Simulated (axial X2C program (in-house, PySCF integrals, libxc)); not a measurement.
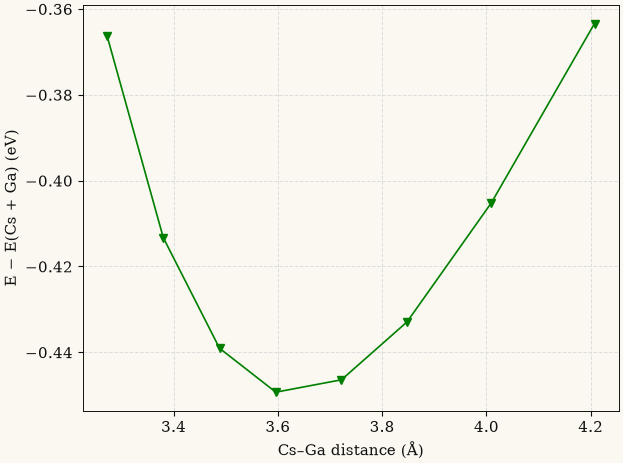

Figure 1. Energy at 8 bond lengths, for one set of occupations held fixed; the line joins the points. A polynomial of degree 6 through 8 points gives rₑ = 3.632 Å, ωₑ = 73.21 cm⁻¹, ωₑxₑ = 0.34 cm⁻¹ and Bₑ = 0.02816 cm⁻¹. The minimum lies 0.45 eV below Cs + Ga, each computed as one determinant at the same level.

**Run report: CsGa, relativistic diatomic calculation**

System: CsGa, single determinant with Ω = 1 (not the lowest found).
Method: PBE0, two-component X2C with atomic mean-field Coulomb and Gaunt terms, Cs dyall-cv3z, Ga dyall-cv3z (cores contracted) (axial X2C program (in-house, PySCF integrals, libxc)).

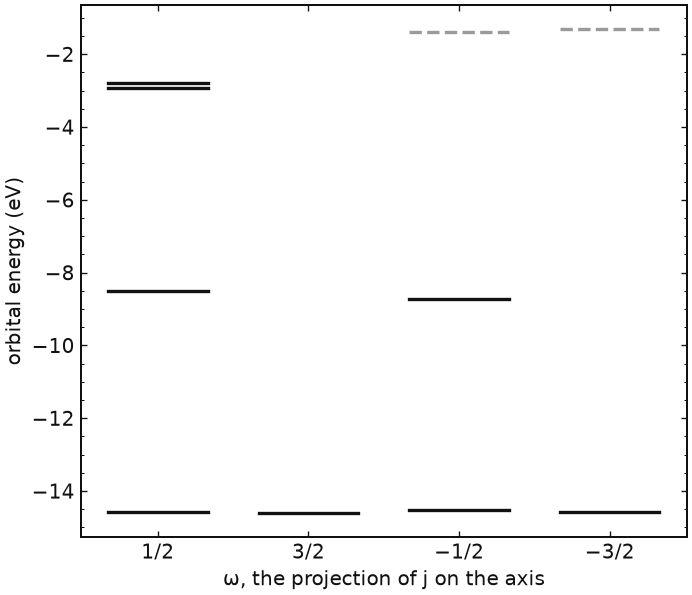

Figure 2. Orbital energies near the frontier at 3.60 Å, filled (solid) and empty (dashed). The highest filled spinor (1/2; 80 % Ga p, 10 % Cs d) lies at −2.79 eV, the lowest empty one (−1/2; 67 % Cs s, 28 % Ga p) at −1.39 eV.

Input and output of the run follow.

**Input file**
```
{"zs": [55, 31], "q": 0, "bas": ["dyall-cv3z", "dyall-cv3z"], "levels": ["PBE0", "HF", "PW91"], "cc": true, "r0": 3.56, "thr": -1.0, "nmax": 90, "npts": 10, "nst": 2, "ntry": 6}
```

The line is the task of a batch: nuclear charges, charge, bases, the levels to run, a first guess of the distance and further settings. This report covers PBE0 with spin-orbit coupling. The log is that of the reference distance 3.596 Å.

The run was one of a batch that the task file lists, launched with:
```bash
python <driver script> task.json out
```

**Log**
```
two-component X2C + atomic mean field  PBE0
basis functions 250  fitting functions 1338  grid points 5808
iter        total energy     max residual
   1      -9725.628875993     3.88e-01
   2      -9725.661886757     1.26e-03
   3      -9725.661903354     7.26e-04
   4      -9725.661910952     4.24e-04
   5      -9725.661912138     1.94e-04
   6      -9725.661912487     8.42e-05
   7      -9725.661912622     2.54e-05
   8      -9725.661912661     1.78e-05
   9      -9725.661912680     9.95e-06
  10      -9725.661912683     5.89e-06
converged
one-electron -13844.31360602  Coulomb 4143.16818271  exact exchange -66.42114057  xc functional -203.41812416  nuclear repulsion 250.90298794  atomic mean-field constant -5.58021257
```

**The points of the curve**

| R (Å) | E (hartree) | dipole (D; origin at the first atom, positive when the second is positive) | highest filled (eV) | lowest empty (eV) |
| --- | --- | --- | --- | --- |
| 3.272 | −9725.658861 | −6.16 | −2.86 | −1.43 |
| 3.380 | −9725.660589 | −6.41 | −2.86 | −1.38 |
| 3.488 | −9725.661537 | −6.61 | −2.82 | −1.36 |
| 3.596 | −9725.661913 | −6.75 | −2.79 | −1.39 |
| 3.722 | −9725.661807 | −6.87 | −2.76 | −1.42 |
| 3.848 | −9725.661311 | −6.92 | −2.75 | −1.45 |
| 4.010 | −9725.660291 | −6.92 | −2.74 | −1.47 |
| 4.207 | −9725.658755 | −6.83 | −2.75 | −1.50 |

**Summary**

- outcome: converged
- bond length rₑ: 3.632 Å
- ωₑ: 73.21 cm⁻¹
- energy at the minimum: −9725.66193 hartree
- depth below the fragments: 0.45 eV
- hardware: 1 thread of INTEL XEON PLATINUM @ 2.30GHz (Emerald Rapids), 24 GiB of memory available, shared host
- wall time: 14 s
- peak memory: 0.89 GiB

**Remarks**

Limits: 8 of the 10 points asked for were kept.
